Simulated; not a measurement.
# Bands of BN along high-symmetry lines

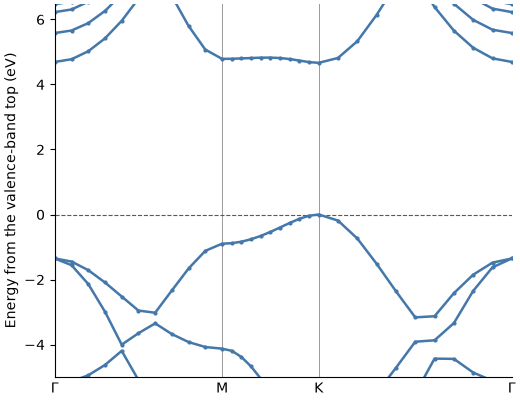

A single layer of BN with a hexagonal cell, flat, with a = 2.512 Å in the plane. The bands below were taken from a PBE calculation by the program (a plane-wave cutoff of 420 eV and 12 × 12 × 1 k-points). Dots are the computed points. Zero is the top of the valence band.

Both band edges lie at K on this path. The smallest gap on the path, 4.67 eV, is a vertical one to within 0.01 eV. PBE as a rule gives too small a gap, so the measured one is probably larger.

Cost of the run (SCF and bands, PBE, BN, 2 atoms, k-mesh 12×12×1, cutoff 420 eV): 4.1 s of wall time on 1 × NVIDIA H100 80GB HBM3 (shared by up to 3 runs) with 3 threads of AMD EPYC 7R13 (Zen 3), shared host.
